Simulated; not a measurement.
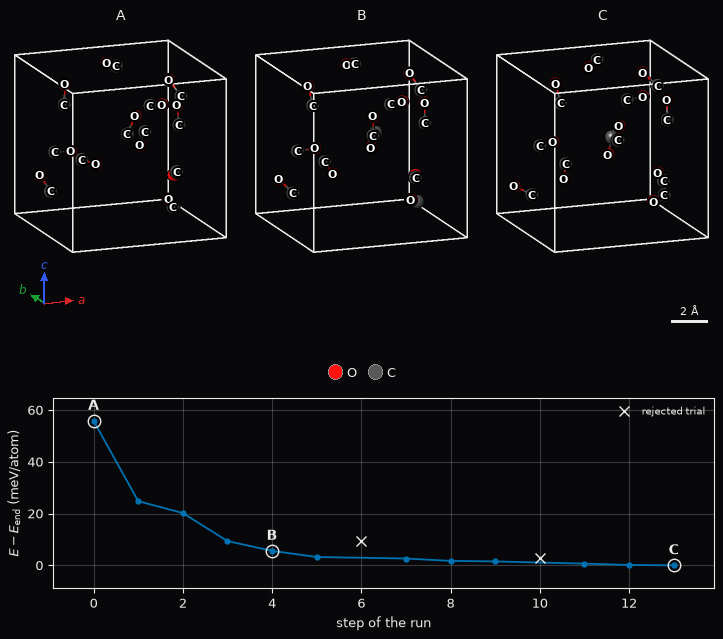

Frames of a relaxation of an amorphous cell of composition CO, marked on the history of the run. A ball-and-stick model of the cell of the calculation, seen slightly off an axis.

The cell holds 12 CO. The run prepares the start of a later molecular dynamics calculation, from a guessed geometry.

Method: DFT r2SCAN, scalar-relativistic, plane waves, PAW.

Input file:
```yaml
accuracy: low
crystal:
  lattice:
    - [9.148165, 0.0, 0.0]
    - [0.0, 9.148165, 0.0]
    - [0.0, 0.0, 9.148165]
  atoms:
    - { symbol: O, position: [0.72653, 0.1815347, 0.3757329] }
    - { symbol: C, position: [0.7043345, 0.068665, 0.4265238] }
    - { symbol: O, position: [0.9277485, 0.9130097, 0.6235474] }
    - { symbol: C, position: [0.8232537, 0.845797, 0.6429175] }
    - { symbol: O, position: [0.4652696, 0.6491588, 0.9930082] }
    - { symbol: C, position: [0.5569996, 0.7210566, 0.945804] }
    - { symbol: O, position: [0.8305335, 0.5445644, 0.1246076] }
    - { symbol: C, position: [0.8901658, 0.6274417, 0.0512096] }
    - { symbol: O, position: [0.6189051, 0.4774063, 0.5005787] }
    - { symbol: C, position: [0.6233019, 0.4055825, 0.6036996] }
    - { symbol: O, position: [0.0382828, 0.238766, 0.9952746] }
    - { symbol: C, position: [0.0333, 0.2324681, 0.8697858] }
    - { symbol: O, position: [0.2583016, 0.2797115, 0.4627691] }
    - { symbol: C, position: [0.2084491, 0.395011, 0.4684836] }
    - { symbol: O, position: [0.1607981, 0.9907733, 0.227944] }
    - { symbol: C, position: [0.2284113, 0.9880382, 0.1219586] }
    - { symbol: O, position: [0.875801, 0.5170586, 0.7194026] }
    - { symbol: C, position: [0.8886974, 0.5190549, 0.5943362] }
    - { symbol: O, position: [0.4659195, 0.1509066, 0.7795843] }
    - { symbol: C, position: [0.42211, 0.1728738, 0.6637824] }
    - { symbol: O, position: [0.2810039, 0.7696639, 0.4224527] }
    - { symbol: C, position: [0.1608127, 0.735828, 0.4373225] }
    - { symbol: O, position: [0.6892365, 0.1613575, 0.9838351] }
    - { symbol: C, position: [0.7410068, 0.0925829, 0.8921738] }
basis:
  ecutwfc: 500.0
kpoints:
  mp_grid: { grid: [1, 1, 1] }
hamiltonian:
  xc: r2scan
scf:
  occupations: { method: fermi_dirac, width: 0.05 }
  lower_state_search: "off"
relax:
  f_tol: 0.3
  max_steps: 15
  adjacent_minimum: "off"
```

Launched with:
```bash
dft run input.yaml --threads 2 --pin off --max-ram 5120MiB --backend cpu --events-out ev --progress --plain --runs-dir out
```

> Describe the path.

The relaxation stopped without meeting its thresholds, so the last structure isn't shown to be converged. The largest move is that of O13, 1.22 Å along [−3 −1 −2]. Largest moves by element: O 1.22 Å, C 1.06 Å. The cell doesn't change. Among the contacts that change: O11–C12 1.150 → 1.126 Å. Over 11 accepted moves (13 points after the start) the energy falls by 55.8 meV per atom. Largest force component: 2.8 eV/Å at the start, 0.65 eV/Å at the end. The line search rejected the trial steps at points 6, 10 of the run. The forces were under the threshold at step 5, but the run went on from there. From step 0 to 4: C10 moves most (0.62 Å), energy −50.2 meV per atom. From step 4 to 13: O19 moves most (0.80 Å), energy −5.6 meV per atom.

Limits of the set-up: the program's low-accuracy preset was used.

The r2SCAN relaxation behind this (24 atoms in its input) lasted 4.2 min of wall time on 2 threads of Arm Neoverse V2, with a peak memory of 1.3 GiB. The host was shared, so the time is rough. The program was a development build.
